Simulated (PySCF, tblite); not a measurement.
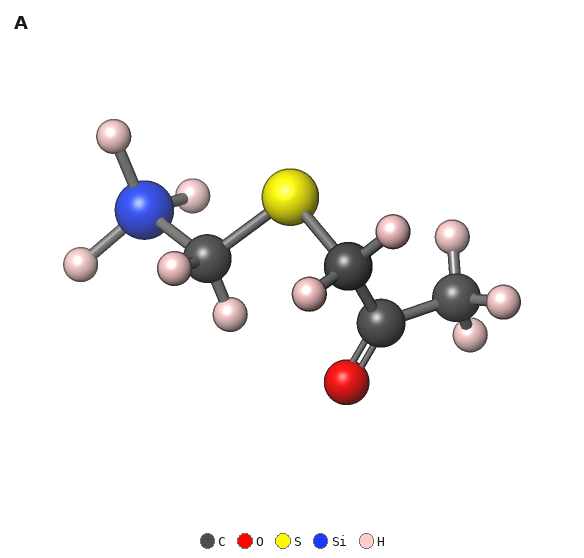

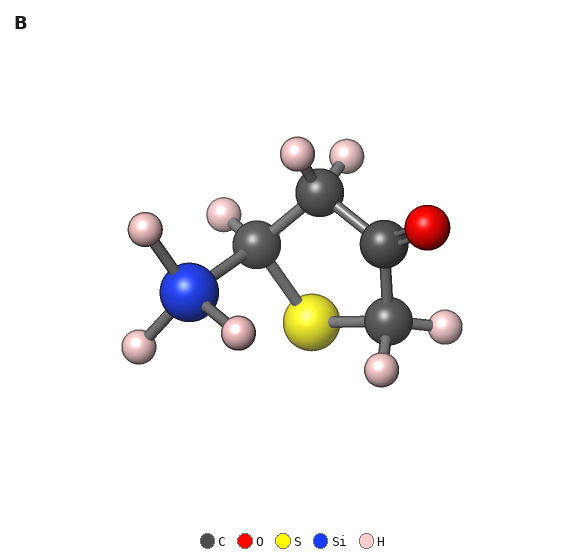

Two related species, optimised with GFN2-xTB; properties computed with PySCF 2.14.0. Both: charge 0, singlet.

What are A and B?

A is C4H10OSSi (CC(=O)CSC[SiH3]), B is C4H8OSSi (O=C1CS[C@@H]([SiH3])C1).

Compare them. With PBE0/pcSseg-1: dipole moment (D), HOMO–LUMO gap (eV), HOMO energy (Kohn–Sham orbital) (eV), shielding of Si (ppm), Hirshfeld charge of Si (e), IAO charge of Si (e). With B3LYP/def2-SVPD: lowest vertical singlet excitation (eV), mean static polarisability (bohr³). With GFN2-xTB: mean Si–C length (Å), mean Si–H length (Å).

```
                               quantity      A      B
                      dipole moment (D)   1.54   1.62
                     HOMO–LUMO gap (eV)   5.86   5.66
   HOMO energy (Kohn–Sham orbital) (eV)  −6.63  −6.64
                  shielding of Si (ppm)  423.0  419.0
             Hirshfeld charge of Si (e)   0.32   0.30
                   IAO charge of Si (e)   0.62   0.59
lowest vertical singlet excitation (eV)   4.06   4.10
     mean static polarisability (bohr³)  101.5   93.7
                   mean Si–C length (Å)  1.906  1.913
                   mean Si–H length (Å)  1.462  1.461
```

Each is one conformer, and GFN2-xTB frequency runs at these geometries show minima.

The geometry is semi-empirical. Around Si such bond lengths and angles can be off by a tenth of an ångström or more and by several degrees, and values that hang on the shape move with them.

Wall times with 15 to 17 atoms in the input: PBE0/pcSseg-1 NMR shielding in PySCF (2 runs), 48 to 53 s each; TDDFT B3LYP/def2-SVPD in PySCF (2 runs), 72 to 99 s each. They ran on one thread of Arm Neoverse N1. Each time covers all that its run computed. The hosts were shared with other jobs, which can slow a run.
